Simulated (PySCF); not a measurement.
## Ge2H6O: excited-state calculation

Ge2H6O, computed with TDA HF/def2-SVPD, vertical, gas phase, core orbitals frozen in the response (PySCF 2.14.0).

The geometry comes from this level: GFN2-xTB. It belongs to a series of runs on one base structure; here: HF/def2-SVPD; 1 states, TDA.

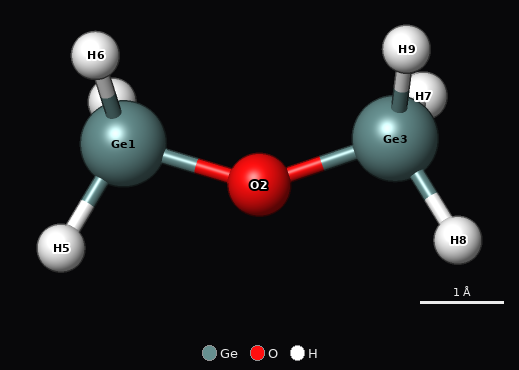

Fig. 1: The input geometry (ball-and-stick view, seen at a tilt; atoms are numbered from 1 in the order of the input). Sticks mark near contacts. Bond lengths as drawn: Ge–H 1.49 to 1.50 Å and Ge–O 1.74 Å.

### Input
```
{"job": {"kind": "uv", "xc": "HF", "basis": "def2-SVPD", "nstates": 1, "ntriplets": 5, "tda": true}, "charge": 0, "multiplicity": 1}
Ge     1.623595     0.271906     0.244984
O      0.025388     0.261460    -0.451527
Ge    -1.618335    -0.254890    -0.185751
H      2.071528    -1.147320     0.447087
H      2.422544     0.989866    -0.794412
H      1.574294     1.010226     1.551781
H     -1.638263    -1.749969    -0.046942
H     -2.310733     0.219555    -1.422842
H     -2.136455     0.405160     1.059682
```

The first line tells a small driver script what to run in PySCF; the rest is the geometry in Å.

Run on 1 CPU thread, shared host.

Command:
```bash
OMP_NUM_THREADS=1 python <driver script> task.json out
```

### What the program printed
```
final grid: 69520 points
cycle   1  E = -4228.4404727862  dE = -1.252e+00  |g| = 6.304e-01  |ddm| = 3.193e+00
cycle   2  E = -4228.4907541897  dE = -5.028e-02  |g| = 4.639e-01  |ddm| = 1.181e+00
cycle   3  E = -4228.5293804415  dE = -3.863e-02  |g| = 4.988e-02  |ddm| = 5.009e-01
cycle   4  E = -4228.5302801416  dE = -8.997e-04  |g| = 1.386e-02  |ddm| = 1.939e-01
cycle   5  E = -4228.5303100336  dE = -2.989e-05  |g| = 3.283e-03  |ddm| = 2.648e-02
cycle   6  E = -4228.5303128530  dE = -2.819e-06  |g| = 4.380e-04  |ddm| = 1.049e-02
cycle   7  E = -4228.5303129749  dE = -1.218e-07  |g| = 1.095e-04  |ddm| = 1.980e-03
cycle   8  E = -4228.5303129822  dE = -7.392e-09  |g| = 2.820e-05  |ddm| = 3.973e-04
cycle   9  E = -4228.5303129829  dE = -6.094e-10  |g| = 5.422e-06  |ddm| = 1.561e-04
converged SCF energy = -4228.5303129829

Static polarisability (au): isotropic 57.263, principal 54.553 54.662 62.574

Singlet excitations
state   eV       nm        f      main configurations
  1   8.2151    150.9   0.00056   H->L+2 0.76

Triplet excitations (Tamm-Dancoff, eV): 7.5906 7.7529 8.3543 8.3758 8.4706
```

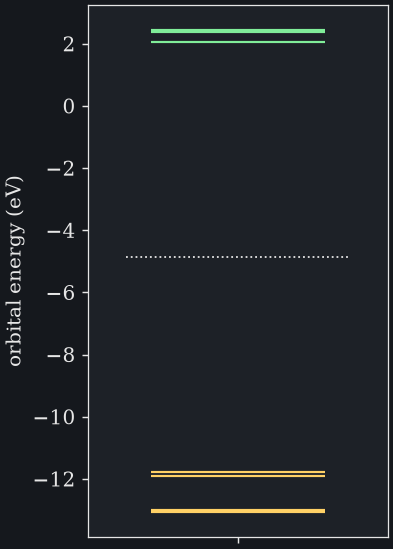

Fig. 2: Orbital energies near the frontier; the dotted line parts filled from empty levels, and levels within 0.02 eV of each other stand side by side. Highest filled −11.77 eV, lowest empty 2.07 eV, 13.84 eV apart.

### Key numbers

| quantity | value |
| --- | --- |
| outcome | converged |
| total energy | −4228.530313 hartree |
| HOMO | −11.77 eV |
| LUMO | 2.07 eV |
| dipole moment | 0.92 D |
| mean polarisability | 57.26 a.u. |
| lowest singlet excitation | 8.22 eV |
| wall time | 4.1 s |
| peak memory | 0.59 GiB |

### Remarks

Settings chosen away from the usual ones: HF/def2-SVPD; 1 states, TDA. Spin–orbit coupling is left out, which matters for the heavy atoms.

Hardware used: one thread of Arm Neoverse V1. The machine was shared with other jobs.
